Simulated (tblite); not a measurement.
# Geometry relaxation, with input and output: C₅H₁₅NSSi₂

C₅H₁₅NSSi₂, computed with GFN2-xTB geometry optimisation, gas phase (tblite 0.8.0).

It belongs to a series of runs on one base structure; here: H on Si replaced by C2H5.

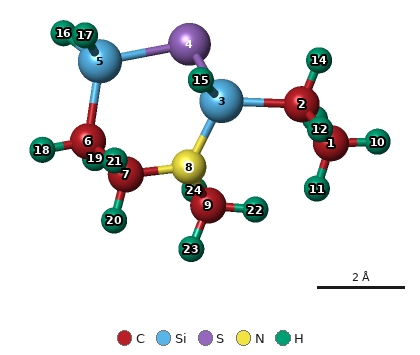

Fig. 1: The structure as given in the input (ball-and-stick view, seen at a tilt; atoms are numbered from 1 in the order of the input). Bond lengths as drawn: C–C 1.53 to 1.54 Å, C–H 1.08 to 1.11 Å, C–N 1.48 Å, C–Si 1.85 to 1.87 Å, H–Si 1.48 to 1.49 Å, N–Si 1.72 Å and S–Si 2.15 Å.

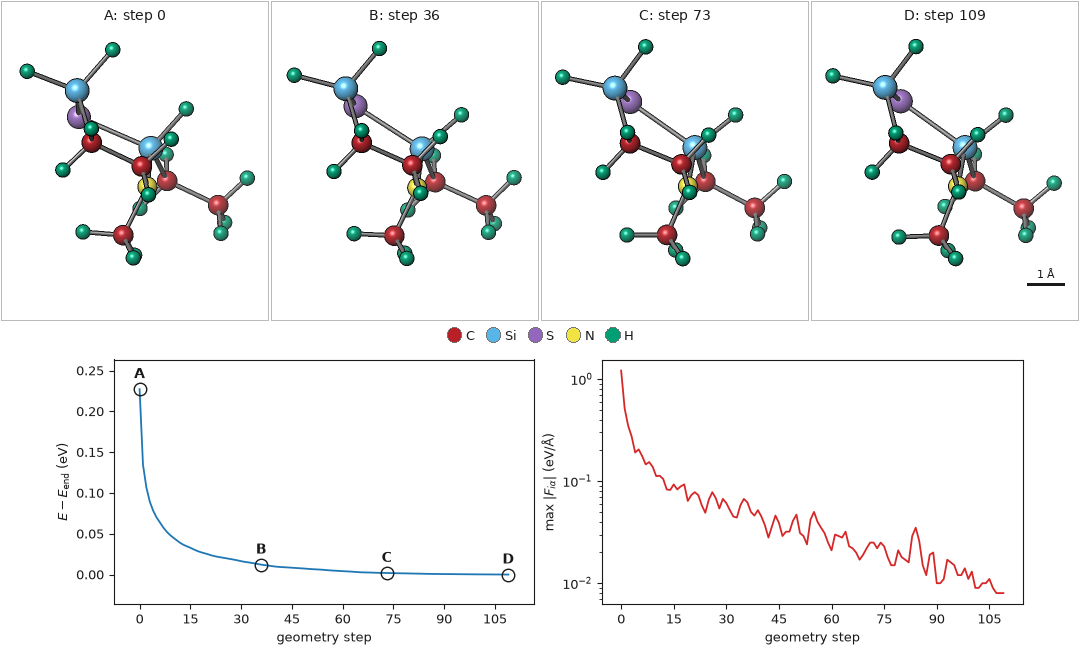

Fig. 2: Frames of the relaxation (ball-and-stick view, seen at a tilt) above the curves, on which the letters mark them (steps are counted from 0).

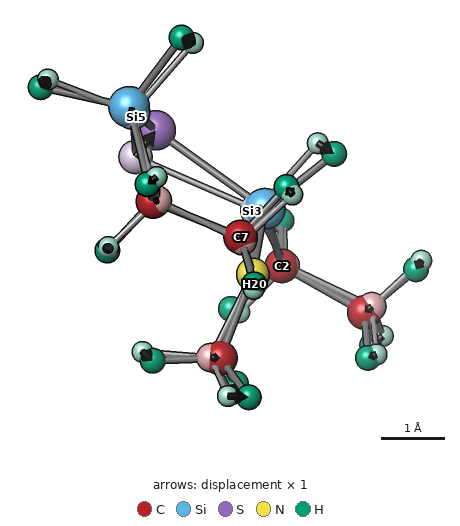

Fig. 3: Start (faint) and end (solid) with the displacements as black arrows, at true length (ball-and-stick view, seen at a tilt). The two geometries are laid on each other by the best rigid fit. The atom that moves furthest after the best rigid fit is S4 (0.54 Å). By element the largest moves are S 0.54 Å, H 0.37 Å, C 0.15 Å, Si 0.13 Å, N 0.05 Å. Among the contacts that change: C2–Si3 1.851 → 1.889 Å, Si5–C6 1.866 → 1.901 Å, C7–N8 1.478 → 1.445 Å, N8–C9 1.476 → 1.445 Å. Among the angles that change: S4–Si3–N8 105.1° → 111.3°, H16–Si5–H17 108.3° → 113.0°, C7–N8–C9 109.6° → 114.0°. Over 109 geometry steps the energy falls by 0.227 eV. The largest force component goes from 1.2 to 0.008 eV/Å. (Atoms are counted from 1 in the order of the input.)

These pictures come from the run below.

### Input file
```
{"job": {"kind": "relax", "xc": "GFN2-xTB", "basis": "xTB"}, "charge": 0, "multiplicity": 1}
C      3.249800    -0.829400     0.063100
C      2.446500     0.394700    -0.413100
Si     0.779700     0.604200     0.363800
S     -0.164400     2.366800    -0.425800
Si    -2.001800     2.044400     0.641500
C     -2.604000     0.313500     0.290000
C     -1.609300    -0.785500     0.684200
N     -0.302600    -0.685400    -0.000200
C     -0.411800    -1.250500    -1.359200
H      4.212600    -0.856400    -0.428000
H      2.715200    -1.761700    -0.172600
H      3.411200    -0.802500     1.147000
H      2.346700     0.342800    -1.483900
H      3.052900     1.284200    -0.193900
H      0.861500     0.722300     1.835400
H     -2.998400     3.040900     0.171500
H     -1.775700     2.258600     2.089900
H     -3.533100     0.149600     0.846700
H     -2.858200     0.224700    -0.762800
H     -2.064600    -1.766600     0.506400
H     -1.448500    -0.761400     1.779600
H      0.571100    -1.432900    -1.793200
H     -0.920300    -2.210200    -1.341300
H     -0.966100    -0.584500    -2.037500
```

The first line tells a small driver script what to run in tblite; the rest is the geometry in Å.

Launched with:
```bash
OMP_NUM_THREADS=1 python <driver script> task.json out
```

### What the program printed
```
step      E/eV     max force
  0    -763.25165    1.671
  1    -763.34418    0.665
  2    -763.37203    0.416
  3    -763.38935    0.288
  4    -763.40049    0.223
  5    -763.40876    0.235
  6    -763.41490    0.189
  7    -763.42113    0.169
  8    -763.42636    0.174
  9    -763.43038    0.151
 10    -763.43374    0.133
 11    -763.43697    0.143
 12    -763.44003    0.141
 13    -763.44245    0.091
 14    -763.44426    0.092
 15    -763.44602    0.099
 16    -763.44801    0.107
 17    -763.44987    0.096
 18    -763.45134    0.111
 19    -763.45252    0.087
 20    -763.45373    0.090
 21    -763.45503    0.084
 22    -763.45617    0.084
 23    -763.45703    0.079
 24    -763.45774    0.072
 25    -763.45845    0.071
 26    -763.45917    0.079
 27    -763.45989    0.075
 28    -763.46066    0.067
 29    -763.46153    0.069
 30    -763.46244    0.075
 31    -763.46322    0.074
 32    -763.46385    0.058
 33    -763.46447    0.057
 34    -763.46519    0.064
 35    -763.46599    0.078
 36    -763.46671    0.070
 37    -763.46729    0.052
 38    -763.46783    0.055
 39    -763.46843    0.058
 40    -763.46899    0.054
 41    -763.46941    0.042
 42    -763.46968    0.032
 43    -763.46992    0.036
 44    -763.47017    0.047
 45    -763.47046    0.045
 46    -763.47074    0.039
 47    -763.47100    0.042
 48    -763.47127    0.045
 49    -763.47158    0.048
 50    -763.47192    0.052
 51    -763.47221    0.036
 52    -763.47244    0.038
 53    -763.47265    0.036
 54    -763.47292    0.057
 55    -763.47326    0.064
 56    -763.47362    0.049
 57    -763.47393    0.037
 58    -763.47417    0.034
 59    -763.47441    0.030
 60    -763.47465    0.031
 61    -763.47488    0.033
 62    -763.47511    0.033
 63    -763.47537    0.036
 64    -763.47568    0.039
 65    -763.47597    0.030
 66    -763.47616    0.027
 67    -763.47626    0.020
 68    -763.47637    0.022
 69    -763.47650    0.025
 70    -763.47666    0.027
 71    -763.47678    0.025
 72    -763.47686    0.026
 73    -763.47693    0.024
 74    -763.47702    0.025
 75    -763.47713    0.024
 76    -763.47723    0.020
 77    -763.47729    0.015
 78    -763.47736    0.017
 79    -763.47744    0.021
 80    -763.47753    0.023
 81    -763.47761    0.021
 82    -763.47769    0.021
 83    -763.47778    0.029
 84    -763.47788    0.036
 85    -763.47798    0.027
 86    -763.47804    0.016
 87    -763.47809    0.014
 88    -763.47814    0.021
 89    -763.47819    0.023
 90    -763.47823    0.013
 91    -763.47827    0.011
 92    -763.47829    0.012
 93    -763.47833    0.021
 94    -763.47837    0.023
 95    -763.47842    0.016
 96    -763.47846    0.014
 97    -763.47849    0.014
 98    -763.47853    0.016
 99    -763.47857    0.015
100    -763.47861    0.013
101    -763.47863    0.010
102    -763.47865    0.011
103    -763.47867    0.013
104    -763.47870    0.013
105    -763.47873    0.013
106    -763.47876    0.011
107    -763.47878    0.011
108    -763.47881    0.011
109    -763.47884    0.009
```

### Trajectory as extended XYZ (Å, eV, eV/Å), 4 of the 110 frames kept, from step=0 to step=109
```
24
Properties=species:S:1:pos:R:3:forces:R:3 step=0 energy=-763.25165
C     3.2498   -0.8294    0.0631   -0.6500  -0.0730   0.1590
C     2.4465    0.3947   -0.4131    1.2120  -0.2110   0.1880
Si    0.7797    0.6042    0.3638   -0.6920  -0.3040   0.6770
S    -0.1644    2.3668   -0.4258   -0.1970   0.5440   0.0340
Si   -2.0018    2.0444    0.6415   -0.0990   1.1060   0.2550
C    -2.6040    0.3135    0.2900   -0.2940  -0.5130   0.2030
C    -1.6093   -0.7855    0.6842    0.5970   0.1890   0.3780
N    -0.3026   -0.6854   -0.0002   -1.1800  -1.1350  -0.3350
C    -0.4118   -1.2505   -1.3592    0.2830   0.4420   0.1920
H     4.2126   -0.8564   -0.4280    0.1800  -0.0090  -0.0740
H     2.7152   -1.7617   -0.1726    0.1580   0.3530   0.0960
H     3.4112   -0.8025    1.1470   -0.0830   0.0510  -0.3080
H     2.3467    0.3428   -1.4839    0.0410   0.0370  -0.4440
H     3.0529    1.2842   -0.1939   -0.2050  -0.1360  -0.1140
H     0.8615    0.7223    1.8354   -0.0710  -0.0790  -0.2400
H    -2.9984    3.0409    0.1715    0.4340  -0.3000   0.0320
H    -1.7757    2.2586    2.0899    0.0200  -0.1100  -0.3180
H    -3.5331    0.1496    0.8467    0.1120  -0.0870  -0.0800
H    -2.8582    0.2247   -0.7628    0.0080  -0.1050  -0.1430
H    -2.0646   -1.7666    0.5064    0.2240   0.0000  -0.3060
H    -1.4485   -0.7614    1.7796    0.1670   0.2710  -0.3840
H     0.5711   -1.4329   -1.7932    0.0510   0.2160   0.1690
H    -0.9203   -2.2102   -1.3413   -0.1310  -0.0750   0.2260
H    -0.9661   -0.5845   -2.0375    0.1130  -0.0710   0.1370
24
Properties=species:S:1:pos:R:3:forces:R:3 step=36 energy=-763.46671
C     3.1888   -0.8211    0.0329    0.0200  -0.0040  -0.0130
C     2.4360    0.4013   -0.4707    0.0030  -0.0080   0.0010
Si    0.7646    0.5631    0.3875    0.0260  -0.0360  -0.0050
S    -0.0794    2.4959   -0.1130   -0.0250   0.0330  -0.0240
Si   -2.0393    2.0954    0.6570    0.0160  -0.0330   0.0040
C    -2.5905    0.3140    0.2814    0.0150  -0.0170  -0.0040
C    -1.5714   -0.7543    0.7031    0.0050  -0.0030  -0.0010
N    -0.3200   -0.7116   -0.0183   -0.0050   0.0080  -0.0110
C    -0.3926   -1.2735   -1.3504   -0.0220   0.0090   0.0110
H     4.1670   -0.8998   -0.4368    0.0230   0.0000  -0.0290
H     2.6313   -1.7296   -0.1809    0.0010  -0.0030   0.0040
H     3.3334   -0.7617    1.1085    0.0000   0.0020  -0.0050
H     2.3293    0.3494   -1.5541    0.0010   0.0120   0.0150
H     3.0149    1.3001   -0.2617    0.0100  -0.0210  -0.0100
H     0.8896    0.4960    1.8447   -0.0080   0.0060   0.0230
H    -2.8960    3.0709    0.0018   -0.0040   0.0070  -0.0090
H    -1.9694    2.2599    2.1064   -0.0260   0.0210   0.0390
H    -3.5189    0.1084    0.8155   -0.0100   0.0210  -0.0440
H    -2.8036    0.1971   -0.7825   -0.0180   0.0030   0.0120
H    -2.0075   -1.7512    0.5638   -0.0090   0.0070   0.0050
H    -1.3478   -0.6341    1.7665   -0.0010  -0.0050   0.0030
H     0.6080   -1.3740   -1.7653   -0.0280   0.0150   0.0620
H    -0.8521   -2.2638   -1.2927    0.0350   0.0020  -0.0270
H    -0.9862   -0.6572   -2.0350    0.0020  -0.0150  -0.0010
24
Properties=species:S:1:pos:R:3:forces:R:3 step=73 energy=-763.47693
C     3.2111   -0.8330   -0.0516   -0.0010   0.0040  -0.0010
C     2.4185    0.4009   -0.4593    0.0060  -0.0040   0.0030
Si    0.7794    0.5353    0.4706    0.0000   0.0060  -0.0070
S    -0.0411    2.5046    0.0539    0.0060   0.0000  -0.0040
Si   -2.0602    2.1151    0.6549   -0.0040  -0.0010  -0.0010
C    -2.5962    0.3390    0.2362    0.0000   0.0030   0.0060
C    -1.6054   -0.7327    0.7113   -0.0130   0.0030   0.0020
N    -0.3321   -0.7018    0.0290   -0.0110   0.0000   0.0110
C    -0.3608   -1.3007   -1.2862    0.0040  -0.0040   0.0060
H     4.1437   -0.8991   -0.6103   -0.0090   0.0060   0.0000
H     2.6377   -1.7390   -0.2335    0.0080   0.0090   0.0050
H     3.4520   -0.7942    1.0078   -0.0080  -0.0090  -0.0090
H     2.2552    0.3934   -1.5373    0.0010   0.0090   0.0040
H     3.0066    1.2935   -0.2494   -0.0030  -0.0030   0.0080
H     0.9240    0.4196    1.9244    0.0030  -0.0010  -0.0170
H    -2.8508    3.0875   -0.0863    0.0040   0.0010   0.0080
H    -2.1317    2.2959    2.1039   -0.0060   0.0050   0.0050
H    -3.5595    0.1408    0.7071    0.0050  -0.0040  -0.0060
H    -2.7481    0.2288   -0.8389    0.0060   0.0040   0.0130
H    -2.0436   -1.7280    0.5683    0.0000   0.0010  -0.0070
H    -1.4191   -0.6035    1.7812    0.0030   0.0090  -0.0090
H     0.6416   -1.3080   -1.7022    0.0080  -0.0220  -0.0050
H    -0.7172   -2.3311   -1.2055    0.0040  -0.0120  -0.0090
H    -1.0158   -0.7634   -1.9804   -0.0030   0.0000   0.0050
24
Properties=species:S:1:pos:R:3:forces:R:3 step=109 energy=-763.47884
C     3.2090   -0.8282   -0.0857   -0.0020   0.0020  -0.0010
C     2.4142    0.4164   -0.4536    0.0030  -0.0020   0.0020
Si    0.7738    0.5310    0.4757    0.0060   0.0030   0.0050
S    -0.0383    2.5079    0.0765   -0.0050   0.0010   0.0020
Si   -2.0613    2.1275    0.6687   -0.0030   0.0060  -0.0050
C    -2.5957    0.3596    0.2171    0.0030   0.0000   0.0030
C    -1.6198   -0.7193    0.7048    0.0010  -0.0040   0.0040
N    -0.3394   -0.7038    0.0353    0.0020   0.0010   0.0040
C    -0.3457   -1.3479   -1.2582    0.0020  -0.0010   0.0000
H     4.1436   -0.8699   -0.6433   -0.0040   0.0000   0.0050
H     2.6419   -1.7308   -0.3004    0.0010   0.0050   0.0000
H     3.4451   -0.8264    0.9753   -0.0030   0.0000  -0.0050
H     2.2533    0.4468   -1.5316    0.0010  -0.0020   0.0030
H     3.0011    1.3014   -0.2106   -0.0010   0.0000  -0.0040
H     0.9235    0.4098    1.9287    0.0020   0.0010  -0.0070
H    -2.8457    3.1137   -0.0606    0.0060   0.0020   0.0050
H    -2.1445    2.2892    2.1197    0.0020  -0.0010  -0.0040
H    -3.5704    0.1586    0.6620   -0.0030   0.0000  -0.0060
H    -2.7204    0.2630   -0.8625    0.0020  -0.0030   0.0020
H    -2.0646   -1.7113    0.5621   -0.0050  -0.0020  -0.0020
H    -1.4424   -0.5854    1.7757    0.0000  -0.0030   0.0020
H     0.6615   -1.3626   -1.6625    0.0070   0.0040  -0.0010
H    -0.6931   -2.3787   -1.1477   -0.0040  -0.0080  -0.0020
H    -0.9973   -0.8407   -1.9775   -0.0080   0.0010  -0.0020
```

### Summary

| quantity | value |
| --- | --- |
| outcome | converged |
| total energy | −763.4788 eV |
| hardware | 1 CPU thread, shared host |
| wall time | 1.5 s |
| peak memory | 0.18 GiB |

Hardware used: one thread of Arm Neoverse V1. The machine was shared with other jobs.
